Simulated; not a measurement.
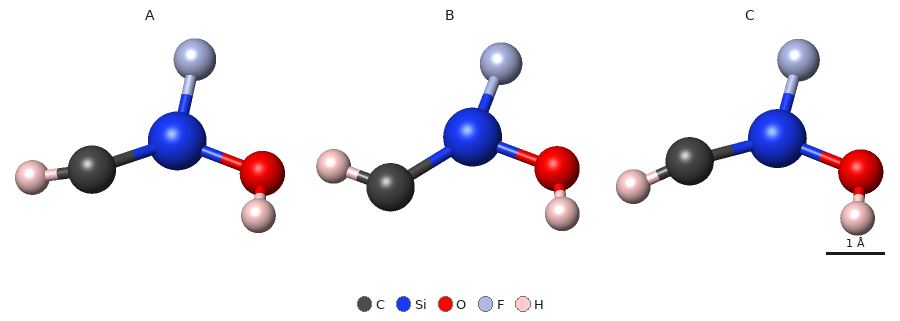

3 geometries from one relaxation of CH2FOSi (multiplicity 2), in shuffled order. Style: ball-and-stick. Shown at a tilt.

The run was meant to prepare an end point of a later path (torsion) calculation, from a guessed geometry; whether the relaxed structure still is that end point isn't judged here.

Computed with UKS PBE0-D4/6-31G*. Settings: collinear spin; force threshold 0.015 eV/Å; at most 40 steps.

Question: Order the frames from highest to lowest energy.

Answer: B, A, C. They are steps 0, 4, 13, at +38.9 kJ/mol, +10.8 kJ/mol relative to the last. After 12 accepted moves (13 points after the start) the energy has fallen by 38.9 kJ/mol. The largest force component goes from 0.67 to 0.012 eV/Å. The line search rejected the trial step at point 5 of the run, counted from 0. The largest move after the best rigid fit is that of the C atom, 0.46 Å. Largest moves by element: C 0.46 Å, H 0.36 Å, Si 0.12 Å, O 0.09 Å, F 0.08 Å. Among the contacts that change: C–Si 1.764 → 1.675 Å, O–Si 1.612 → 1.636 Å, F–Si 1.611 → 1.592 Å, H–O 0.952 → 0.965 Å. Bond angles that change, for instance: Si–C–H 118.3° → 151.0°, C–Si–F 144.2° → 125.0°, C–Si–O 118.7° → 127.2°. Among other motions, groups turn about C–Si by about 75°. The run took roughly 30 core-seconds on a shared host.
